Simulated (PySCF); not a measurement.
## Electronic structure of C$_{4}$H$_{10}$O$_{2}$Si$_{2}$ in real space

Input

```
{"job": {"kind": "nmr", "xc": "PBE0", "basis": "pcSseg-1"}, "charge": 0, "multiplicity": 1}
C     -3.011320     0.524161    -0.704722
C     -1.780856     0.251015     0.130109
O     -1.755404     0.432149     1.333666
C     -0.634867    -0.288774    -0.592317
Si     0.148701    -1.832539     0.251609
C      0.740586    -0.056557     0.049068
O      1.750284     0.232760    -0.848618
Si     3.246333     0.790622    -0.582897
H     -3.848320     0.785947    -0.063314
H     -2.808883     1.350579    -1.383574
H     -3.260456    -0.352274    -1.298715
H     -0.661937    -0.224784    -1.671841
H      0.683274    -2.808372    -0.678522
H     -0.469879    -2.219417     1.499115
H      0.711051     0.613019     0.905385
H      3.682330     0.920170    -1.963535
H      4.042217    -0.169266     0.190869
H      3.218386     2.057880     0.151817
```

Command:

```sh
OMP_NUM_THREADS=1 python probes_run.py task.json out
```

Geometry: GFN2-xTB.

These are results of PBE0/pcSseg-1, SCF density, gas phase, non-relativistic (PySCF 2.14.0), not measurements.

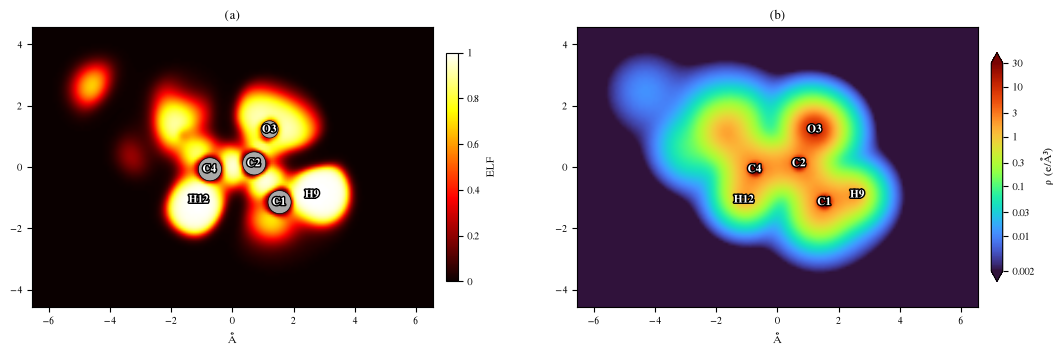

Figure 1. (a) ELF; (b) total electron density on the plane of atoms C1, C2 and O3. Grey discs cover the atomic cores in the ELF map.

Question: Interpret the plot.

Answer:
- The plane passes through C, O and H nuclei.
- C–O (1.22 Å): ρ at the midpoint is about 3.2 e/Å³; the ELF peaks at about 0.85 between the atoms: a short, multiple covalent bond.
- C–C (1.46 Å): the density is about 1.9 e/Å³ at the midpoint; the ELF peaks at about 0.95 between the atoms: a covalent bond.
- C–H (1.08 Å): ρ is about 2 e/Å³ halfway; the ELF climbs to about 1 towards the hydrogen, as it does in any bond to H; an ordinary covalent bond to hydrogen.
- C–C (1.51 Å): ρ is about 1.7 e/Å³ halfway; the ELF peaks at about 0.95 between the atoms (localised, covalent bonding).
- The ELF also peaks beside O3, away from the bonds: lone-pair regions.

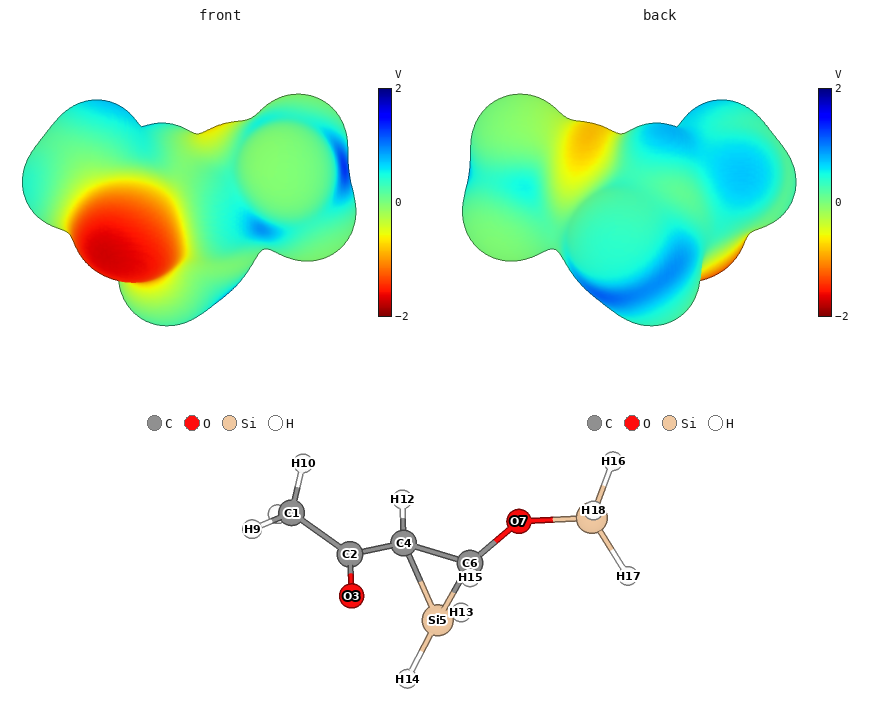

Figure 2. The molecular electrostatic potential painted on the density surface at 0.001 e/bohr³, seen from the front and from behind; the colour scale runs from red (negative) to blue (positive). The bare structure is drawn below in the same view.

Question: Which sites attract a positive test charge, and which a negative one?

Answer: A positive charge is drawn to the negative regions and a negative charge to the positive ones. The most negative region (about −1.7 V, or −39 kcal/mol for a unit charge) lies over O3, the most positive (about +1.2 V, or +28 kcal/mol for a unit charge) over Si8. O3 is a likely acceptor of a hydrogen bond.

Question: What dipole moment does the calculation give?

Answer: Its dipole moment is 2.16 D.

Cost: the PBE0/pcSseg-1 NMR shielding run behind this (18 atoms in its input) took 81 s on one thread of Arm Neoverse N1, with a peak memory of 0.89 GiB. The host was shared with other jobs, which can slow a run.
